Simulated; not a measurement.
**Single-point calculation, with input and output: GaAsSe₂**

The run: single-point calculation of GaAsSe₂ (P6/mmm, 4 atoms in the cell). Method and program: DFT, PBE, plane waves, PAW, no spin polarisation.

The structure was made by a generator, so it may or may not be a known phase. Figures and captions count atoms from 1; the log counts them from 0 in places.

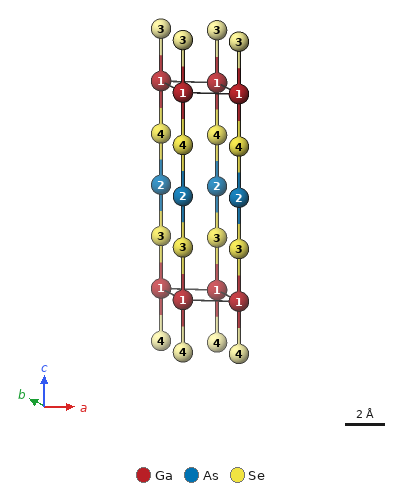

Fig. 1: The structure as given in the input (ball-and-stick view of the cell of the calculation, seen slightly off an axis; neighbours outside the cell are drawn fainter; atoms are numbered from 1 in the order of the input).

Input file:
```yaml
crystal:
  lattice:
    - [2.9518286204, 0.0, 0.0]
    - [-1.4759143102, 2.5563585729, 0.0]
    - [0.0, 0.0, 11.1086683054]
  atoms:
    - { symbol: Ga, position: [0.0, 0.0, 0.0] }
    - { symbol: As, position: [0.0, 0.0, 0.5] }
    - { symbol: Se, position: [0.0, 0.0, 0.2528937079] }
    - { symbol: Se, position: [0.0, 0.0, 0.7471062921] }
basis:
  ecutwfc: 420
  xc_grid: 4
kpoints:
  mp_grid: { grid: [22, 22, 5] }
hamiltonian:
  xc: pbe
scf:
  occupations: { method: gaussian, width: 0.1 }
  n_extra_bands: 4
output:
  forces: true
  eigenvalues: true
  stress: true
```

Run as:
```bash
dft run input.yaml --threads 1 --pin off --max-ram 2560MiB --backend cpu --events-out ev --progress --plain --runs-dir out
```

Log:
```
scf.n_extra_bands = 4 over 30 filled bands (N_el = 60.0): the run solves 34 bands
Engine: dft, x86_64-unknown-linux-gnu
Pseudopotentials: kind: paw
Pseudopotential: Ga, paw, valence charge 13, recommended cutoff 420 eV (normal), Ga.paw
Pseudopotential: As, paw, valence charge 15, recommended cutoff 420 eV (normal), As.paw
Pseudopotential: Se, paw, valence charge 16, recommended cutoff 420 eV (normal), Se.paw
Functional definition: PBE
  parameter kappa = 0.804
  parameter beta = 0.06672455060314922
  exchange = pbe_x(kappa = kappa, mu = beta*pi^2/3)
  correlation = pbe_c(beta = beta)
Crystal: 4 atoms, lattice volume = 83.825 Å³
Basis set: ecut = 420 eV, 1597 PW (Γ), exchange–correlation on 80×80×300 points (64 copies of the dense FFT grid, shifted against one another)
Bands: 34, of which v1, the nominal top of the filled ones, is band 30 counted from 1 (29 counted from 0)
Symmetry: 24 space group operations
Space group: P6/mmm (ITA 191), of the structure as read, at distance tolerance 4.4e-5 Å
k-points: 156 of 2420
Non-local potential: Ga, projectors of the file, l = 0: 2, l = 1: 2, l = 2: 3, l = 3: 1
Non-local potential: As, projectors of the file, l = 0: 2, l = 1: 2, l = 2: 3, l = 3: 1
Non-local potential: Se, projectors of the file, l = 0: 2, l = 1: 2, l = 2: 3, l = 3: 1
PAW form: soft (Blöchl's): semilocal exchange-correlation on the pseudo side does not see the compensation charge
PAW one-centre angular grid: Ga, 590 points (default); XC on 64 Gauss nodes
PAW one-centre angular grid: As, 590 points (default); XC on 64 Gauss nodes
PAW one-centre angular grid: Se, 590 points (default); XC on 64 Gauss nodes
Initial density: superposition of atomic densities (neutral atoms: chi_scale 0, normalization atom), corrected by the library's trained network
Initial wavefunctions: pseudopotential atomic-orbital guess
Functional: x = pbe(κ = 0.804, μ = 0.2195149727645171), c = pbe(β = 0.06672455060314922)
SCF iter   1: F=—  HF=-19576.430113 eV  |F-HF|=—  |Δ(HF+E_count)|=         —  Δρ=4.24e-3  dr2=1.24e-1  ethr=1.77e-3  ⟨swp⟩=5.8  Hψ=19154  notcnv=0
preconditioner: auto → Kerker (q_TF=auto, 2.580 Å⁻¹)  [metal: Δε(μ)=0.003 eV  Ē_g=10.998 eV  σ=0.100 eV  W_gap=0.01  n_scr=26 (ndim 8)  ℏωp=22.2 eV  f_vac=0.000  D(μ)=1.94/eV (n_scr^D=6)]
SCF iter   2: F=—  HF=-19576.421196 eV  |F-HF|=—  |Δ(HF+E_count)|=   8.92e-3  Δρ=2.53e-3  dr2=6.70e-2  ethr=2.06e-4  ⟨swp⟩=1.0  Hψ=6557  notcnv=0
SCF iter   3: F=—  HF=-19576.415039 eV  |F-HF|=—  |Δ(HF+E_count)|=   6.16e-3  Δρ=1.11e-3  dr2=4.28e-3  ethr=1.12e-4  ⟨swp⟩=1.8  Hψ=5547  notcnv=0  defer=1
SCF iter   4: F=—  HF=-19576.414198 eV  |F-HF|=—  |Δ(HF+E_count)|=   8.41e-4  Δρ=5.59e-4  dr2=8.51e-4  ethr=7.14e-6  ⟨swp⟩=2.0  Hψ=8271  notcnv=0  defer=1
SCF iter   5: F=—  HF=-19576.414122 eV  |F-HF|=—  |Δ(HF+E_count)|=   7.58e-5  Δρ=2.29e-4  dr2=1.60e-4  ethr=1.42e-6  ⟨swp⟩=2.0  Hψ=6181  notcnv=0  defer=1
SCF iter   6: F=—  HF=-19576.414127 eV  |F-HF|=—  |Δ(HF+E_count)|=   4.33e-6  Δρ=1.41e-4  dr2=2.00e-5  ethr=2.66e-7  ⟨swp⟩=2.0  Hψ=8266  notcnv=0  defer=1
SCF iter   7: F=—  HF=-19576.414121 eV  |F-HF|=—  |Δ(HF+E_count)|=   5.48e-6  Δρ=5.03e-5  dr2=3.03e-6  ethr=3.34e-8  ⟨swp⟩=2.0  Hψ=8283  notcnv=0  defer=2
SCF iter   8: F=—  HF=-19576.414122 eV  |F-HF|=—  |Δ(HF+E_count)|=   8.15e-7  Δρ=1.43e-5  dr2=2.80e-7  ethr=5.05e-9  ⟨swp⟩=2.0  Hψ=7549  notcnv=0  defer=2
SCF iter   9: F=—  HF=-19576.414122 eV  |F-HF|=—  |Δ(HF+E_count)|=   8.73e-8  Δρ=6.91e-6  dr2=1.38e-7  ethr=1.67e-10  ⟨swp⟩=6.2  Hψ=23083  notcnv=0
SCF iter  10: F=-19576.414122 eV  HF=-19576.414122 eV  |F-HF|=9.13e-10  |Δ(HF+E_count)|=   7.16e-8  Δρ=2.16e-6  dr2=5.55e-9  ethr=1.67e-10  ⟨swp⟩=4.2  Hψ=19473  notcnv=0
SCF 1 converged in 10 iterations: F = -19576.414122 eV  dr2 = 5.55e-9
  greatest PAW one-centre occupation: 1.000 electrons in one spin orbital (limit 2), on the Se atom at site 3 (counted from 0), in its partial waves of l = 2
```

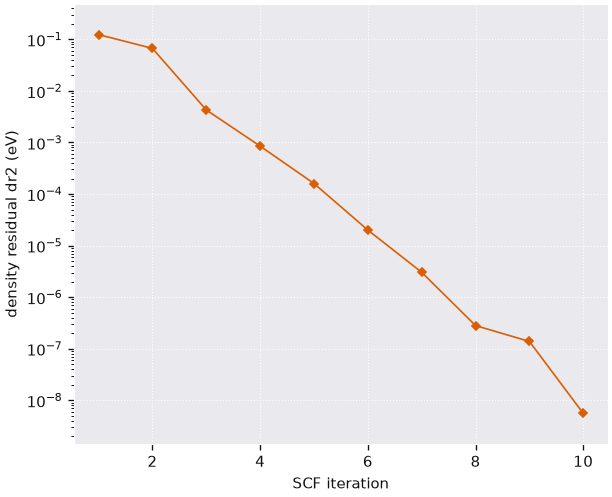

Fig. 2: Convergence of the self-consistent field: density residual dr2 against the SCF iteration. The residual falls at every step.

```
SCF converged after 10 iterations
Free energy (F): -19576.414122 eV
Harris-Foulkes:  -19576.414122 eV  (|F-HF|=9.13e-10)
Internal energy: -19576.403592 eV  (E = F + TS)
E sigma→0 (E₀):  -19576.408857 eV
Entropy (-TS):   -0.010530 eV (-2.633 meV/atom)
Fermi energy:    10.268150 eV
--- Per-component energies (eV) ---
  E_band       = -986.417259
  E_kinetic    = 449.649474
  E_local      = -7842.505628  (includes V_loc(G=0)·N_el)
  E_nonlocal   = -1436.794091
  E_hartree    = 3956.737715
  E_xc         = -355.195093
  E_vxc        = -331.323340  (∫ρ·V_xc dr)
  E_paw        = -7644.655772  (= ΣΔE_a)
  E_vpaw       = 261.081046  (= ΣTr[D̂ρ^β])
  E_aug_tail   = -0.001309  (compensation charges beyond the density's cutoff)
  E_ewald      = -6703.638887
  E_smearing   = -0.010530  (= −TS)
  E_closure    = 0.000000  (closes the sum)
  Σ components = -19576.414122   (vs F -19576.414122, Δ=0.00e0)
--- Forces (eV/Å), atoms counted from 1 ---
  atom   1  Ga     0.00000000     0.00000000     0.00000000
  atom   2  As     0.00000000     0.00000000     0.00000000
  atom   3  Se     0.00000000    -0.00000000    -0.00791868
  atom   4  Se     0.00000000     0.00000000     0.00791868
  max |Σ_I F_I| component: 1.73e-18 eV/Å
--- Stress (GPa, compression-positive) ---
       -0.243282      -0.000000       0.000000
       -0.000000      -0.243282       0.000000
        0.000000       0.000000       0.188653
  P = ⅓ Tr σ = -0.0993 GPa (-0.993 kbar)
--- Band table (eV; the first three rows and the last of 156) ---
  k-point 0: bands = ["-38.2344", "-38.2344", "-38.2344", "-38.2344", "-38.1821", "-38.1821", "-38.1821", "-38.1821", "-38.1758", "-38.1758", "-25.9762", "-25.9387", "-25.9387", "-25.9198", "-25.9198", "-5.4415", "-5.1382", "-4.6469", "-4.5792", "-4.5792", "-4.4709", "-4.4709", "-2.7542", "1.5136", "3.6781", "7.4073", "8.8039", "13.1326", "13.1326", "13.2494", "13.2494", "14.2840", "15.9082", "15.9082"]
  k-point 1: bands = ["-38.2344", "-38.2344", "-38.2344", "-38.2344", "-38.1821", "-38.1821", "-38.1821", "-38.1821", "-38.1758", "-38.1758", "-25.9762", "-25.9387", "-25.9387", "-25.9198", "-25.9198", "-5.4240", "-5.1690", "-4.6349", "-4.5792", "-4.5792", "-4.4709", "-4.4709", "-2.7458", "1.4226", "3.9581", "6.6895", "9.5967", "13.1378", "13.1378", "13.2436", "13.2436", "13.7461", "15.9097", "15.9097"]
  k-point 2: bands = ["-38.2344", "-38.2344", "-38.2344", "-38.2344", "-38.1821", "-38.1821", "-38.1821", "-38.1821", "-38.1758", "-38.1758", "-25.9762", "-25.9387", "-25.9387", "-25.9198", "-25.9198", "-5.3843", "-5.2285", "-4.6172", "-4.5792", "-4.5792", "-4.4709", "-4.4709", "-2.7319", "1.2957", "4.6307", "5.6774", "10.7622", "12.6897", "13.1477", "13.1477", "13.2326", "13.2326", "15.9121", "15.9121"]
  k-point 155: bands = ["-38.2272", "-38.2272", "-38.2254", "-38.2254", "-38.1862", "-38.1862", "-38.1857", "-38.1857", "-38.1669", "-38.1668", "-25.9523", "-25.9509", "-25.9494", "-25.9025", "-25.8975", "-4.5718", "-4.5585", "-4.5442", "-4.5220", "-4.4863", "-1.8605", "-1.6901", "1.5147", "5.2056", "5.4890", "5.7995", "6.0768", "6.3979", "7.0838", "7.6891", "8.5385", "9.5519", "10.1375", "10.6709"]
```

Summary:

- outcome: converged
- space group (tolerance 0.01 Å): P6/mmm (191)
- electrons treated: 60
- free energy: −19576.4141 eV
- Fermi energy: 10.268 eV
- gap on the k-point mesh: none (metallic)
- pressure: −0.10 GPa
- largest force (length of the vector): 0.008 eV/Å
- hardware: 1 thread of Intel Xeon (Sapphire Rapids), 32 GiB of memory available, shared host
- wall time: 16 s
- peak memory: 0.72 GiB

Settings chosen away from the usual ones: kpoints.mp_grid.grid set to [22, 22, 5] (from [18, 18, 4]); scf.n_extra_bands set to 4; basis.xc_grid set to 4.
